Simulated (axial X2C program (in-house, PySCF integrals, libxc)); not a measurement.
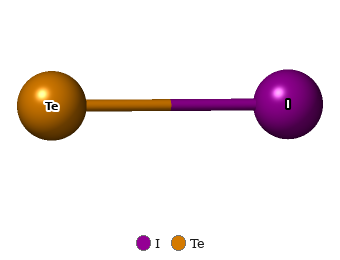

*The molecule at the reference distance of 2.668 Å.*

Run report: ITe, relativistic diatomic calculation

System: ITe, single determinant with M_S = 1/2 and |Λ| = 0 (not the lowest found).
Method: PBE0, spin-free X2C-1e, I dyall-cv3z, Te dyall-cv3z (cores contracted) (axial X2C program (in-house, PySCF integrals, libxc)).

The input:
```
{"zs": [53, 52], "q": 0, "bas": ["dyall-cv3z", "dyall-cv3z"], "levels": ["PBE0", "HF", "LDA", "PBE", "BP86"], "cc": true, "r0": 2.69, "thr": -2.0, "nmax": 140}
```

The line is the task of a batch: nuclear charges, charge, bases, the levels to run, a first guess of the distance and further settings. This report covers PBE0 without spin-orbit coupling. The log is that of the reference distance 2.668 Å.

Launched within a batch (the task file carries these settings):
```bash
python <driver script> task.json out
```

Log:
```
spin-free X2C-1e  PBE0
basis functions 248  fitting functions 1259  grid points 5802
iter        total energy     max residual
   1     -13908.691088300     1.06e+00
   2     -13908.775666471     2.24e-03
   3     -13908.775641971     3.18e-03
   4     -13908.775767890     4.91e-04
   5     -13908.775769093     4.86e-04
   6     -13908.775774575     5.69e-05
   7     -13908.775774697     1.65e-05
   8     -13908.775774705     5.43e-06
   9     -13908.775774708     3.00e-06
  10     -13908.775774709     9.57e-07
converged
one-electron -20167.20558789  Coulomb 6072.07366646  exact exchange -88.77952599  xc functional -271.49565911  nuclear repulsion 546.63133182
```

The points of the curve:

```tsv
R (Å)	E (hartree)	dipole (D; origin at the first atom, positive when the second is positive)	highest filled (eV)	lowest empty (eV)
2.321	−13908.696020	−0.06	−2.87	−4.24
2.428	−13908.732540	0.29	−3.36	−4.32
2.508	−13908.751837	0.57	−3.73	−4.39
2.588	−13908.765881	0.86	−4.07	−4.46
2.668	−13908.775775	1.15	−4.40	−4.53
2.761	−13908.783307	1.49	−4.76	−4.62
2.855	−13908.787570	1.82	−5.09	−4.70
2.975	−13908.789652	2.21	−5.46	−4.79
3.122	−13908.788871	2.64	−5.86	−4.87
```

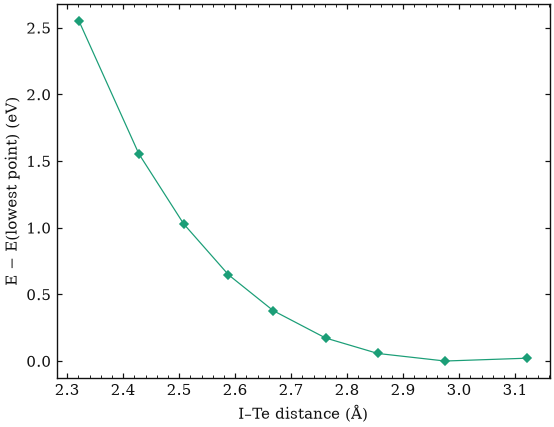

*Energy at 9 bond lengths, for one set of occupations held fixed; the line joins the points.*

The lowest point is at 2.97 Å; the points are too few or too rough near it for spectroscopic constants. The lowest point lies 0.70 eV below I + Te.

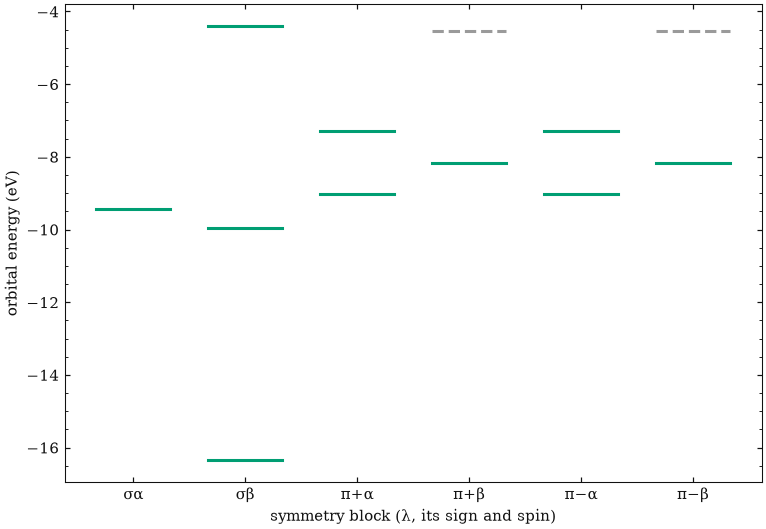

*Orbital energies near the frontier at 2.67 Å, filled (solid) and empty (dashed); a label such as π−α means λ = −1 and α spin.*

The highest filled orbital (σβ; 44 % Te p, 32 % I p) lies at −4.40 eV, the lowest empty one (π+β; 78 % Te p, 19 % I p) at −4.53 eV.

Results in brief:

- outcome: converged
- largest ⟨S²⟩ along the curve: 1.76
- hardware: 2 threads of Intel Xeon @ 2.50GHz (Skylake/Cascade Lake), 192 GiB of memory available, shared host
- wall time: 13 s (CPU time 25 s)
- peak memory: 3.8 GiB

Notes:

⟨S²⟩ reaches 1.76 where a pure state of this multiplicity has 0.75, so the determinant is spin-contaminated. Limits: at some distances an empty level lies below a filled one, since the occupations are held fixed.
